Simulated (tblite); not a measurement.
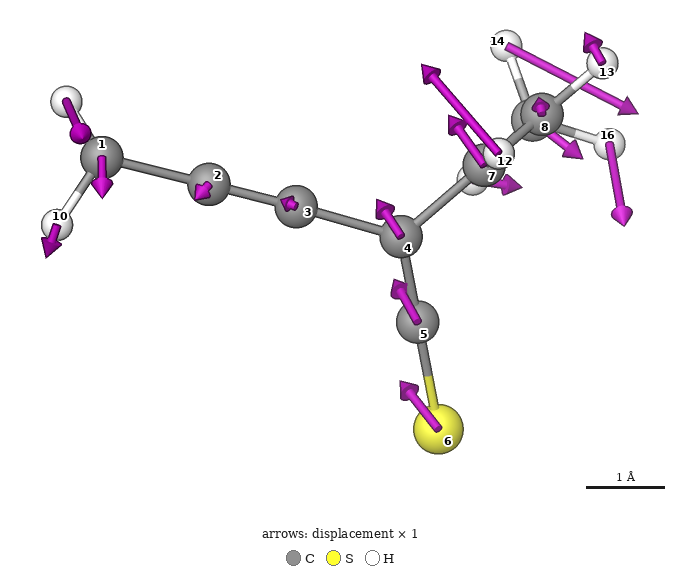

This is a relaxation of C₈H₇S (multiplicity 2). The starting structure is drawn; purple arrows show the displacements, at their true length. The two geometries are superimposed by the best rigid fit.

Style: ball-and-stick. Shown at a tilt.

These are results of GFN2-xTB geometry optimisation, gas phase (tblite 0.8.0), not measurements. 

Which element moves most?

Answer. Hydrogen: up to 1.93 Å, against 0.98 Å for sulfur.

What did the optimiser do to the structure, and how much energy did it gain?

Answer. Over 147 geometry steps the energy falls by 1.135 eV. The atom that moves furthest after the best rigid fit is an H atom (1.93 Å). Largest moves by element: H 1.93 Å, S 0.98 Å, C 0.91 Å. Among the contacts that change: C–C 1.480 → 1.333 Å, C–C 1.457 → 1.386 Å, C–S 1.624 → 1.556 Å, C–C 1.287 → 1.339 Å. Among the angles between lasting bonds that change: C–C–H 112.1° → 121.0°, C–C–S 179.4° → 170.8°, C–C–H 112.6° → 120.8°. Among other motions, groups turn about C–C by about 60°, C–C by about 40°. The run took 1.2 s on 1 thread of Arm Neoverse V1 (shared host).
